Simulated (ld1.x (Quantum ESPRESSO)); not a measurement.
# Pseudopotential generation for promethium: PAW, PBEsol

Task: generate the file, and judge it by its errors in other configurations, its logarithmic derivatives, its ghosts and its cutoff.

The numbers are computed with ld1.x (Quantum ESPRESSO) 7.5 (PBEsol, scalar-relativistic, spin-unpolarised reference atom).

### 1 Starting point

The settings as typed:

```
element                 : promethium (Pm, Z = 61)
type                    : PAW
frozen core             : [Kr] 4d10
valence charge          : 15
reference configuration : 4f5 5s2 5p6 5d0 6s2 6p0
partial waves           : 5s (bound): rcut 2.05, rcutus 2.65 bohr; 6s (bound): rcut 2.05, rcutus 2.65 bohr; 5p (bound): rcut 2.50, rcutus 2.70 bohr; 6p (bound, empty): rcut 2.50, rcutus 2.70 bohr; 5d (bound, empty): rcut 2.25, rcutus 3.10 bohr; 5d channel at 1 Ry: rcut 2.25, rcutus 3.10 bohr; 4f (bound): rcut 1.40, rcutus 1.65 bohr; 4f channel at 0.45 Ry: rcut 1.40, rcutus 1.65 bohr
local potential         : all-electron potential smoothed inside 1.50 bohr (lloc = -1)
core correction         : a·sin(br)/r model core, default radius (core density twice the valence density)
augmentation charge     : PSQ, inside the norm-conserving radii
```

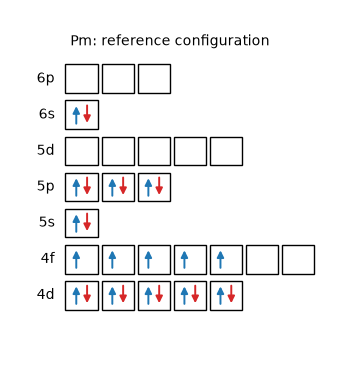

The outer shells as boxes. The arrows follow Hund's rule for the drawing; the calculation itself is spin-unpolarised.

### 2 Generating the potential

Contents of Pm.in:

```
 &input
   title='Pm', zed=61., rel=1, dft='PBESOL', iswitch=3,
   config='[Xe] 4f5 5d0 6s2 6p0',
   nld=4, rlderiv=3.35, eminld=-5.0, emaxld=5.0, deld=0.02
 /
 &inputp
   pseudotype=3, lpaw=.true., tm=.true., lloc=-1, rcloc=1.50,
   nlcc=.true.,
   which_augfun='PSQ', rmatch_augfun_nc=.true.,
   file_pseudopw='Pm.UPF', file_wfcaegen='ae.wfc', file_wfcncgen='nc.wfc', file_beta='beta', file_chi='chi', file_wfcusgen='us.wfc'
 /
8
5S  1  0   2.00   0.00  2.05  2.65  0.0
6S  2  0   2.00   0.00  2.05  2.65  0.0
5P  2  1   6.00   0.00  2.50  2.70  0.0
6P  3  1   0.00   0.00  2.50  2.70  0.0
5D  3  2   0.00   0.00  2.25  3.10  0.0
5D  3  2   0.00   1.00  2.25  3.10  0.0
4F  4  3   5.00   0.00  1.40  1.65  0.0
4F  4  3   0.00   0.45  1.40  1.65  0.0
 &test
   configts(1)='4f5 5s2 5p6 5d0 6s2 6p0'
 /
```

The run is started by

```sh
$ ld1.x < Pm.in > Pm.out
```

What the program wrote to Pm.out (without the banner and most projector matrices):

```text
     Program LD1 v.7.5
     --------------------------- All-electron run ----------------------------

     Pm
     scalar relativistic calculation

     atomic number is 61.00
     dft =PBESOL   lsd =0 sic =0 latt =0  beta=0.20 tr2=1.0E-14
     Exchange-correlation= PBESOL
                           (   1   4  10   8   0   0   0)
     mesh =1259 r(mesh) = 100.89962 a.u. xmin = -7.00 dx = 0.01250
     1 Ry =  13.60569312 eV, c = 137.03599908

     n l     nl                  e(Ry)          e(Ha)          e(eV)
     1 0     1S 1( 2.00)     -3307.7980     -1653.8990    -45004.8849
     2 0     2S 1( 2.00)      -537.8279      -268.9140     -7317.5214
     2 1     2P 1( 6.00)      -480.3455      -240.1727     -6535.4329
     3 0     3S 1( 2.00)      -117.2656       -58.6328     -1595.4799
     3 1     3P 1( 6.00)       -99.2193       -49.6096     -1349.9467
     4 0     4S 1( 2.00)       -23.2987       -11.6493      -316.9948
     4 1     4P 1( 6.00)       -17.3763        -8.6882      -236.4169
     3 2     3D 1(10.00)       -74.4760       -37.2380     -1013.2979
     5 0     5S 1( 2.00)        -3.0796        -1.5398       -41.8998
     5 1     5P 1( 6.00)        -1.6672        -0.8336       -22.6827
     4 2     4D 1(10.00)        -9.0146        -4.5073      -122.6504
     4 3     4F 1( 5.00)        -0.1609        -0.0804        -2.1889
     5 2     5D 1( 0.00)        -0.1337        -0.0668        -1.8190
     6 0     6S 1( 2.00)        -0.2617        -0.1308        -3.5602
     6 1     6P 1( 0.00)        -0.0885        -0.0442        -1.2039

     final scf error:  3.7E-15 reached in  30 iterations

     Etot =  -20033.942865 Ry,  -10016.971433 Ha, -272575.678671 eV

     Ekin =   21368.025949 Ry,   10684.012974 Ha,  290726.803703 eV
     Encl =  -48721.619738 Ry,  -24360.809869 Ha, -662891.406605 eV
     Eh   =    7769.673259 Ry,    3884.836630 Ha,  105711.790028 eV
     Exc  =    -450.022336 Ry,    -225.011168 Ha,   -6122.865797 eV

     normalization and overlap integrals

     s(1S/1S) =  1.000000  <r> =   0.0232  <r2> =    0.0007  r(max) =   0.0148
     s(2S/2S) =  1.000000  <r> =   0.0990  <r2> =    0.0116  r(max) =   0.0843
     s(2P/2P) =  1.000000  <r> =   0.0871  <r2> =    0.0093  r(max) =   0.0673
     s(3S/3S) =  1.000000  <r> =   0.2606  <r2> =    0.0776  r(max) =   0.2379
     s(3P/3P) =  1.000000  <r> =   0.2589  <r2> =    0.0777  r(max) =   0.2350
     s(4S/4S) =  1.000000  <r> =   0.5930  <r2> =    0.3969  r(max) =   0.5497
     s(4P/4P) =  1.000000  <r> =   0.6280  <r2> =    0.4485  r(max) =   0.5779
     s(3D/3D) =  1.000000  <r> =   0.2363  <r2> =    0.0657  r(max) =   0.1924
     s(5S/5S) =  1.000000  <r> =   1.4399  <r2> =    2.3337  r(max) =   1.2861
     s(5P/5P) =  1.000000  <r> =   1.6938  <r2> =    3.2656  r(max) =   1.4574
     s(4D/4D) =  1.000000  <r> =   0.6885  <r2> =    0.5502  r(max) =   0.6000
     s(4F/4F) =  1.000000  <r> =   1.0681  <r2> =    1.6274  r(max) =   0.6387
     s(5D/5D) =  1.000000  <r> =   3.3122  <r2> =   13.7275  r(max) =   2.2015
     s(6S/6S) =  1.000000  <r> =   4.3556  <r2> =   21.5269  r(max) =   3.7215
     s(6P/6P) =  1.000000  <r> =   6.0311  <r2> =   41.8377  r(max) =   4.9611

     ------------------------ End of All-electron run ------------------------

     --------------------- Generating PAW atomic setup --------------------

      Generating local potential from pseudized AE potential:
      Matching radius rcloc =   1.5000

      Local pseudo, rcloc= 1.513 Estimated cut-off energy=    10.85 Ry

      Computing core charge for nlcc:

       r > 0.94 : true rho core
       r < 0.94 : rho core = a sin(br)/r    a=  27.27  b=   2.84

      Integrated core pseudo-charge :  11.77
      Wfc-us  5S rcutus= 2.622  Estimated cut-off energy=     8.28 Ry
      Wfc-us  6S rcutus= 2.622  Estimated cut-off energy=    16.86 Ry
      Wfc-us  5P rcutus= 2.689  Estimated cut-off energy=    11.82 Ry
      Wfc-us  6P rcutus= 2.689  Estimated cut-off energy=    21.82 Ry
      Wfc-us  5D rcutus= 3.124  Estimated cut-off energy=    11.64 Ry
      Wfc-us  5D rcutus= 3.124  Estimated cut-off energy=    20.45 Ry
      Wfc-us  4F rcutus= 1.631  Estimated cut-off energy=    59.64 Ry
      Wfc-us  4F rcutus= 1.631  Estimated cut-off energy=    74.24 Ry

     Required augmentation: PSQ   radius:    3.100000

     Q pseudized with Bessel functions
     Expected ecutrho=     300.0056 due to l1=  3   l2=  3

     Estimated PAW energy = -561.673460 Ryd

     The PAW screened D coefficients
     6.70211     5.75765     0.00000     0.00000     0.00000     0.00000
     0.00000     0.00000
     5.75765     4.08445     0.00000     0.00000     0.00000     0.00000
     0.00000     0.00000
     0.00000     0.00000     1.13782     1.12667     0.00000     0.00000
     0.00000     0.00000
     0.00000     0.00000     1.12667     0.61176     0.00000     0.00000
     0.00000     0.00000
     0.00000     0.00000     0.00000     0.00000     0.08803     0.28336
     0.00000     0.00000
     0.00000     0.00000     0.00000     0.00000     0.28336     0.32987
     0.00000     0.00000
     0.00000     0.00000     0.00000     0.00000     0.00000     0.00000
    -1.32734    -0.65576
     0.00000     0.00000     0.00000     0.00000     0.00000     0.00000
    -0.65576    -0.31815

     The PAW descreened D coefficients (US)
     2.85034     0.63687     0.00000     0.00000     0.00000     0.00000
     0.00000     0.00000
     0.63687    -0.63299     0.00000     0.00000     0.00000     0.00000
     0.00000     0.00000
     0.00000     0.00000     2.91962    -0.76516     0.00000     0.00000
     0.00000     0.00000
     0.00000     0.00000    -0.76516    -0.81914     0.00000     0.00000
     0.00000     0.00000
     0.00000     0.00000     0.00000     0.00000     0.18776     0.53416
     0.00000     0.00000
     0.00000     0.00000     0.00000     0.00000     0.53416     0.35347
     0.00000     0.00000
     0.00000     0.00000     0.00000     0.00000     0.00000     0.00000
     9.06426     5.65560
     0.00000     0.00000     0.00000     0.00000     0.00000     0.00000
     5.65560     3.47605

     ------------------- End of pseudopotential generation -------------------

     [... the all-electron block is printed once more ...]


     Computing logarithmic derivative in   3.34644
     Computing logarithmic derivative in   3.34644
     Computing the partial wave expansion
     R is outside the sphere for l=    0 j= 0.00
     R is outside the sphere for l=    0 j= 0.00
     R is outside the sphere for l=    1 j= 0.00
     R is outside the sphere for l=    1 j= 0.00
     R is outside the sphere for l=    2 j= 0.00
     R is outside the sphere for l=    2 j= 0.00
     R is outside the sphere for l=    3 j= 0.00
     R is outside the sphere for l=    3 j= 0.00

     ---------------------- Testing the pseudopotential ----------------------

     Pm
     scalar relativistic calculation

     atomic number is 61.00   valence charge is 15.00
     dft = SLA  PW   PSX  PSC   lsd =0 sic =0 latt =0  beta=0.20 tr2=1.0E-14
     mesh =1259 r(mesh) = 100.89962 xmin = -7.00 dx = 0.01250

     n l     nl             e AE (Ry)        e PS (Ry)    De AE-PS (Ry)
     4 3     4F   1( 5.00)       -0.16088       -0.16099        0.00010
     1 0     5S   1( 2.00)       -3.07958       -3.07965        0.00007
     2 1     5P   1( 6.00)       -1.66715       -1.66721        0.00006
     3 2     5D   1( 0.00)       -0.13369       -0.13373        0.00004
     2 0     6S   1( 2.00)       -0.26167       -0.26170        0.00003
     3 1     6P   1( 0.00)       -0.08849       -0.08851        0.00002

     eps = 1.4E-15  iter = 14

     Etot =  -20033.942865 Ry,  -10016.971433 Ha, -272575.678671 eV
     Etotps =  -561.673464 Ry,    -280.836732 Ha,   -7641.956792 eV

     Ekin =     266.497053 Ry,     133.248527 Ha,    3625.877125 eV
     Encl =    -501.724643 Ry,    -250.862322 Ha,   -6826.311530 eV
     Ehrt =     123.576233 Ry,      61.788117 Ha,    1681.340304 eV
     Ecxc =    -450.022107 Ry,    -225.011054 Ha,   -6122.862691 eV
     (Ecc =     -25.195361 Ry,     -12.597680 Ha,    -342.800347 eV)

     ---------------------- End of pseudopotential test ----------------------
```

Wall time 1.9 s (1 thread of Neoverse-V2, shared host). (Generation and the later configuration tests together.)

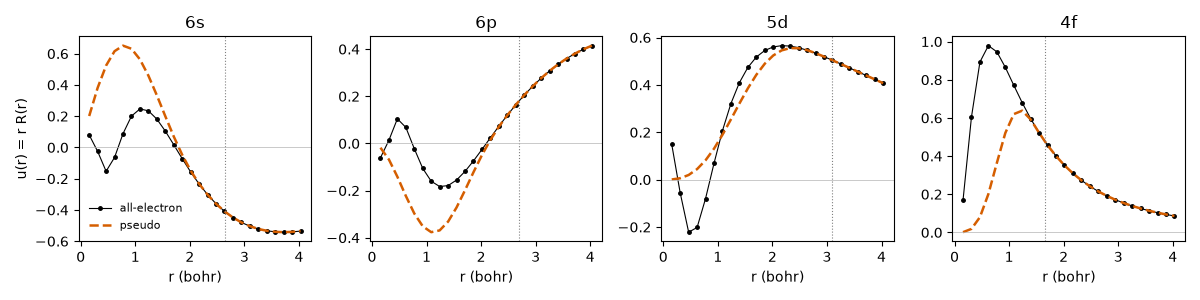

All-electron and pseudo partial waves (6s, 6p, 5d, 4f), with the matching radii dotted. The curves join 26 sampled radii, too few to resolve the innermost nodes.

### 3 Testing the new file in other configurations

Contents of Pm.test.in:

```
 &input
   title='Pm', zed=61., rel=1, dft='PBESOL', iswitch=2,
   config='[Xe] 4f5 5d0 6s2 6p0'
 /
 &test
   file_pseudo='Pm.UPF', nconf=8,
   configts(1)='4f5 5s2 5p6 5d0 6s2 6p0',
   configts(2)='4f5 5s2 5p6 5d0 6s1 6p0',
   configts(3)='4f5 5s2 5p6 5d0 6s0 6p0',
   configts(4)='4f4 5s2 5p6 5d0 6s0 6p0',
   configts(5)='4f5 5s2 5p6 5d0 6s0 6p2',
   configts(6)='4f4 5s2 5p6 5d1 6s2 6p0',
   configts(7)='4f4 5s2 5p6 5d0 6s2 6p0',
   configts(8)='4f5 5s2 5p6 5d0 6s1 6p1'
 /
```

The run is started by

```sh
$ ld1.x < Pm.test.in > Pm.test.out
```

Pm.test.out, the pseudopotential blocks:

```text
     ---------------------- Testing the pseudopotential ----------------------

     Pm
     scalar relativistic calculation

     atomic number is 61.00   valence charge is 15.00
     dft =SLA  PW   PSX  PSC   lsd =0 sic =0 latt =0  beta=0.20 tr2=1.0E-14
     mesh =1259 r(mesh) = 100.89962 xmin = -7.00 dx = 0.01250

     n l     nl             e AE (Ry)        e PS (Ry)    De AE-PS (Ry)
     4 3     4F   1( 5.00)       -0.16088       -0.16099        0.00010
     1 0     5S   1( 2.00)       -3.07958       -3.07965        0.00007
     2 1     5P   1( 6.00)       -1.66715       -1.66721        0.00006
     3 2     5D   1( 0.00)       -0.13369       -0.13373        0.00004
     2 0     6S   1( 2.00)       -0.26167       -0.26170        0.00003
     3 1     6P   1( 0.00)       -0.08849       -0.08851        0.00002

     eps = 1.7E-15  iter = 15

     Etot =  -20033.942866 Ry,  -10016.971433 Ha, -272575.678672 eV
     Etotps =  -561.673464 Ry,    -280.836732 Ha,   -7641.956792 eV

     Ekin =     266.497053 Ry,     133.248527 Ha,    3625.877125 eV
     Encl =    -501.724643 Ry,    -250.862322 Ha,   -6826.311530 eV
     Ehrt =     123.576233 Ry,      61.788117 Ha,    1681.340305 eV
     Ecxc =    -450.022107 Ry,    -225.011054 Ha,   -6122.862692 eV
     (Ecc =     -25.195361 Ry,     -12.597680 Ha,    -342.800347 eV)

     ---------------------- End of pseudopotential test ----------------------
```

7 tests gave no usable energy difference (4f5 5s2 5p6 5d0 6s1 6p0; 4f5 5s2 5p6 5d0 6s0 6p0; 4f4 5s2 5p6 5d0 6s0 6p0; 4f5 5s2 5p6 5d0 6s0 6p2; others); the test run stopped with "negative rho".

### 4 Does it scatter like the atom?

Taken from the files of the generation run. The phase is arctan(r·u′/u) with u = r·R, unwrapped, with energies in Ry. A pole is an energy at which the radial function vanishes at the test radius. The pseudo phase is shifted by a multiple of π to meet the all-electron one at the reference energy. Levels narrower than the energy grid can be missing from the poles. Left out: s, p, d, where the overlap operator is not positive , so their phases aren't trusted. The last column is the largest difference on the grid between −1 and +1 Ry.

| channel | radius (bohr) | reference (Ry) | poles AE | poles PS | window around the reference with phases within 0.05 rad (Ry) | largest difference near zero (rad) |
| --- | --- | --- | --- | --- | --- | --- |
| f | 3.35 | -0.16 | -0.13, 2.70 | -0.13, 2.70 | below 4.4 | 0.000 |

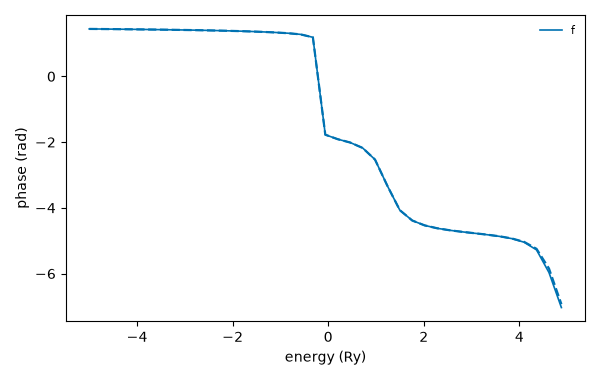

All-electron (solid) and pseudo (dashed) phases against energy.

### 5 Cutoff and ghost test in a Bessel basis

A separate test, outside the generator: the pseudo-atom's Hamiltonian at the reference potential is diagonalised in spherical Bessel functions j_l(qr) that vanish at 20 bohr, with q² up to the cutoff.

No cutoffs are read. The overlap operator is not positive in s, p, d (lowest eigenvalue -0.285), so the test is not defined there. The ghost test is not conclusive.

### 6 Results

| quantity | value |
| --- | --- |
| cutoffs | not determined |
| bound ghosts | not determined |
| configuration tests | no usable energy difference |
| largest phase difference near zero energy, channels read | 0.000 rad |
| lowest eigenvalue of the overlap (Bessel basis) | -0.285 (d) |
| density cutoff estimated by the generator | 300 Ry |

The overlap operator is not positive definite in s, p, d, so a plane-wave run would break down once the basis is large enough. The test run broke off, so later configurations gave nothing; no test gave an energy difference. No cutoffs are read. Ghosts could not be judged. Near zero energy the phases of the channels with partial waves that could be evaluated agree within 0.001 rad.
